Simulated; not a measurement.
# Band edges and screening of MX₃ halide layers

How do lattice constant, gap, band edges against the vacuum and out-of-plane screening change with the elements?

**Method.** Plane waves with PAW datasets (the program's set soft_2), PBE with D3(BJ) or D4 dispersion as listed, spin-polarised where a moment is listed. Cell and atoms are relaxed, then single points with 18 Å of vacuum and a dipole correction give the bands along the symmetry path and the vacuum levels; the slope of the dipole p over the fields up to 0.1 V/Å along the normal (atoms held, so electronic screening alone; stronger fields, where run, are left out of the fit) is quoted as p/(ε₀AE), the thickness of a perfect conductor with the same dipole.

What came out:

```tsv
layer	upper / lower face	dispersion	moment (μB a cell)	a (Å)	gap (eV)	ionisation energy (eV)	affinity (eV)	work function (eV)	vacuum step (eV)	outer atoms apart (Å)	equivalent conductor (Å)
AlCl3	Cl / Cl	D3	-	5.95	5.53	7.91	2.38	-	0.00	2.67	3.85
CrCl3	Cl / Cl	D3	6.0	5.97	1.85	6.64	4.80	-	0.00	2.67	4.08
RhCl3	Cl / Cl	D3	-	5.99	1.73	6.56	4.83	-	0.00	2.63	4.13
IrCl3	Cl / Cl	D3	-	6.06	2.07	6.14	4.07	-	0.00	2.60	4.05
VBr3	Br / Br	D3	4.0	6.35	none	-	-	5.55	0.00	2.93	4.73
ScCl3	Cl / Cl	D3	-	6.37	3.87	8.16	4.29	-	0.00	2.85	3.99
InCl3	Cl / Cl	D3	-	6.47	3.85	8.16	4.31	-	0.00	2.92	4.02
ScBr3	Br / Br	D3	-	6.67	3.00	7.19	4.18	-	0.00	3.07	4.58
RhI3	I / I	D3	-	6.78	1.28	5.52	4.24	-	0.00	3.03	5.38
CrI3	I / I	D3	6.0	6.84	1.28	5.67	4.39	-	0.00	3.13	5.36
YCl3	Cl / Cl	D3	-	6.86	5.02	8.35	3.34	-	0.00	2.97	3.84
VI3	I / I	D3	4.0	6.88	0.08	5.28	5.21	-	0.00	3.18	5.49
BiCl3	Cl / Cl	D3	-	6.98	3.42	7.77	4.35	-	0.00	3.11	4.22
SbBr3	Br / Br	D3	-	7.00	2.48	6.67	4.19	-	0.00	3.30	4.93
ScI3	I / I	D3	-	7.15	2.04	6.13	4.08	-	0.00	3.35	5.37
BiBr3	Br / Br	D3	-	7.16	2.98	7.17	4.19	-	0.00	3.35	4.89
```

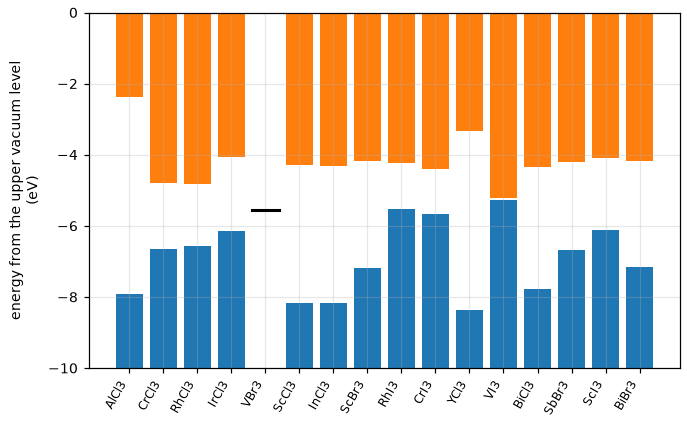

Valence bands (blue), conduction bands (orange) and Fermi levels of gapless layers (black) against the vacuum level above the layer.

What this shows: The rows are sorted by lattice constant, from 5.95 Å (AlCl3) to 7.16 Å (BiBr3). 15 of the 16 layers have a gap over 0.05 eV, from 0.08 eV (VI3) to 5.53 eV (AlCl3). The equivalent conductor thickness less the distance between the outer atoms runs from +0.9 to +2.4 Å. The gap shows no steady trend with the lattice constant. Ionisation energies run from 5.28 eV (VI3) to 8.35 eV (YCl3). CrCl3, VBr3, CrI3 and VI3 keep a moment.

Caveats: PBE gaps usually lie under quasiparticle gaps, and spin-orbit coupling and excitons are left out. The layers are built from prototypes, and no phonons were run to test their stability; OH-capped layers and open-shell layers run without spin are not listed. In the rows with elements from Sb on, spin-orbit coupling can change gaps by tenths of an eV and, with Bi, reorder the bands. Spin-polarised layers come from one ferromagnetic start in the smallest cell, without a Hubbard term, so a missing gap can be the functional's fault. The table is a selection: not every member that was run is listed.

Measured cost of this study's runs, whether or not they are used above (8 atoms, cutoff 420 eV), on shared hosts:

| run | level | formula | k-mesh | hardware | runs | wall time |
| --- | --- | --- | --- | --- | --- | --- |
| cell relaxation | PBE-D3(BJ) | AlCl3 | 6×6×1 | 2 threads of AMD EPYC 9R45 (Zen 5) | 1 | 22 s |
| SCF, bands and DOS | PBE-D3(BJ) | AlCl3 | 12×12×1 | 2 threads of AMD EPYC 9R45 (Zen 5) | 1 | 13 s |
| SCF and bands | PBE-D3(BJ) | AlCl3 | 12×12×1 | 2 threads of AMD EPYC 9R45 (Zen 5) | 2 | 13 s each |
| cell relaxation | PBE-D3(BJ), spin-polarised | CrCl3 | 6×6×1 | 4 threads of Intel Xeon Platinum 8375C at 2.90GHz (Ice Lake) | 1 | 75 s |
| SCF, bands and DOS | PBE-D3(BJ), spin-polarised | CrCl3 | 12×12×1 | 4 threads of Intel Xeon Platinum 8375C at 2.90GHz (Ice Lake) | 1 | 53 s |
| SCF and bands | PBE-D3(BJ), spin-polarised | CrCl3 | 12×12×1 | 4 threads of Intel Xeon Platinum 8375C at 2.90GHz (Ice Lake) | 2 | 49 to 51 s each |
| cell relaxation | PBE-D3(BJ) | RhCl3 | 6×6×1 | 2 threads of Intel Xeon Platinum 8488C (Sapphire Rapids) | 1 | 62 s |
| SCF, bands and DOS | PBE-D3(BJ) | RhCl3 | 12×12×1 | 2 threads of Intel Xeon Platinum 8488C (Sapphire Rapids) | 1 | 41 s |
| SCF and bands | PBE-D3(BJ) | RhCl3 | 12×12×1 | 2 threads of Intel Xeon Platinum 8488C (Sapphire Rapids) | 2 | 37 to 38 s each |
| cell relaxation | PBE-D3(BJ) | IrCl3 | 6×6×1 | 2 threads of Intel Xeon Platinum 8559C (Emerald Rapids) | 1 | 44 s |
| SCF, bands and DOS | PBE-D3(BJ) | IrCl3 | 12×12×1 | 2 threads of Intel Xeon Platinum 8559C (Emerald Rapids) | 1 | 30 s |
| SCF and bands | PBE-D3(BJ) | IrCl3 | 12×12×1 | 2 threads of Intel Xeon Platinum 8559C (Emerald Rapids) | 2 | 30 s each |
| cell relaxation | PBE-D3(BJ), spin-polarised | VBr3; CrI3 | 6×6×1 | 4 threads of Arm Neoverse V2 | 2 | 2.2 to 3.3 min each |
| SCF, bands and DOS | PBE-D3(BJ), spin-polarised | VBr3; CrI3 | 12×12×1 | 4 threads of Arm Neoverse V2 | 2 | 69 s to 3.6 min each |
| SCF and bands | PBE-D3(BJ), spin-polarised | VBr3; CrI3 | 12×12×1 | 4 threads of Arm Neoverse V2 | 4 | 67 s to 3.6 min each |
| cell relaxation | PBE-D3(BJ) | ScCl3 | 6×6×1 | 2 threads of Arm Neoverse V2 | 1 | 89 s |
| SCF, bands and DOS | PBE-D3(BJ) | ScCl3 | 12×12×1 | 2 threads of Arm Neoverse V2 | 1 | 47 s |
| SCF and bands | PBE-D3(BJ) | ScCl3 | 12×12×1 | 2 threads of Arm Neoverse V2 | 2 | 48 s each |
| cell relaxation | PBE-D3(BJ) | InCl3 | 6×6×1 | 2 threads of Arm Neoverse N1 | 1 | 2.8 min |
| SCF, bands and DOS | PBE-D3(BJ) | InCl3 | 12×12×1 | 2 threads of Arm Neoverse N1 | 1 | 1.9 min |
| SCF and bands | PBE-D3(BJ) | InCl3 | 12×12×1 | 2 threads of Arm Neoverse N1 | 2 | 1.9 min each |
| cell relaxation | PBE-D3(BJ) | ScBr3 | 6×6×1 | 4 threads of AMD EPYC 7R43 (Zen 3) | 1 | 49 s |
| SCF, bands and DOS | PBE-D3(BJ) | ScBr3 | 6×6×1 | 4 threads of AMD EPYC 7R43 (Zen 3) | 1 | 14 s |
| SCF and bands | PBE-D3(BJ) | ScBr3 | 6×6×1 | 4 threads of AMD EPYC 7R43 (Zen 3) | 2 | 14 s each |
| cell relaxation | PBE-D3(BJ) | RhI3 | 6×6×1 | 4 threads of Arm Neoverse V1 | 1 | 86 s |
| SCF, bands and DOS | PBE-D3(BJ) | RhI3 | 6×6×1 | 4 threads of Arm Neoverse V1 | 1 | 64 s |
| SCF and bands | PBE-D3(BJ) | RhI3 | 6×6×1 | 4 threads of Arm Neoverse V1 | 2 | 64 s each |
| cell relaxation | PBE-D3(BJ) | YCl3; BiCl3 | 6×6×1 | 2 threads of Intel Xeon 6975P-C (Granite Rapids) | 2 | 62 s to 1.9 min each |
| SCF, bands and DOS | PBE-D3(BJ) | YCl3; BiCl3 | 6×6×1 to 12×12×1 | 2 threads of Intel Xeon 6975P-C (Granite Rapids) | 2 | 18 to 36 s each |
| SCF and bands | PBE-D3(BJ) | YCl3; BiCl3 | 6×6×1 to 12×12×1 | 2 threads of Intel Xeon 6975P-C (Granite Rapids) | 4 | 18 to 38 s each |
| cell relaxation | PBE-D3(BJ), spin-polarised | VI3 | 6×6×1 | 4 threads of Intel Xeon Platinum 8488C (Sapphire Rapids) | 1 | 3.4 min |
| SCF, bands and DOS | PBE-D3(BJ), spin-polarised | VI3 | 6×6×1 | 4 threads of Intel Xeon Platinum 8488C (Sapphire Rapids) | 1 | 70 s |
| SCF and bands | PBE-D3(BJ), spin-polarised | VI3 | 6×6×1 | 4 threads of Intel Xeon Platinum 8488C (Sapphire Rapids) | 2 | 73 to 78 s each |
| cell relaxation | PBE-D3(BJ) | SbBr3 | 6×6×1 | 4 threads of Intel Xeon Platinum 8488C (Sapphire Rapids) | 1 | 56 s |
| SCF, bands and DOS | PBE-D3(BJ) | SbBr3 | 12×12×1 | 4 threads of Intel Xeon Platinum 8488C (Sapphire Rapids) | 1 | 28 s |
| SCF and bands | PBE-D3(BJ) | SbBr3 | 12×12×1 | 4 threads of Intel Xeon Platinum 8488C (Sapphire Rapids) | 2 | 29 to 33 s each |
| cell relaxation | PBE-D3(BJ) | ScI3 | 6×6×1 | 4 threads of Intel Xeon Platinum 8375C at 2.90GHz (Ice Lake) | 1 | 96 s |
| SCF, bands and DOS | PBE-D3(BJ) | ScI3 | 6×6×1 | 4 threads of Intel Xeon Platinum 8375C at 2.90GHz (Ice Lake) | 1 | 37 s |
| SCF and bands | PBE-D3(BJ) | ScI3 | 6×6×1 | 4 threads of Intel Xeon Platinum 8375C at 2.90GHz (Ice Lake) | 2 | 36 to 37 s each |
| cell relaxation | PBE-D3(BJ) | BiBr3 | 6×6×1 | 4 threads of Arm Neoverse V2 | 1 | 53 s |
| SCF, bands and DOS | PBE-D3(BJ) | BiBr3 | 12×12×1 | 4 threads of Arm Neoverse V2 | 1 | 37 s |
| SCF and bands | PBE-D3(BJ) | BiBr3 | 12×12×1 | 4 threads of Arm Neoverse V2 | 2 | 37 to 38 s each |

[Logs are printed without paths, hosts, clocks, repeated set-up lines and the standing remarks that a program may print on its own settings, such as how far it seeks lower states.]
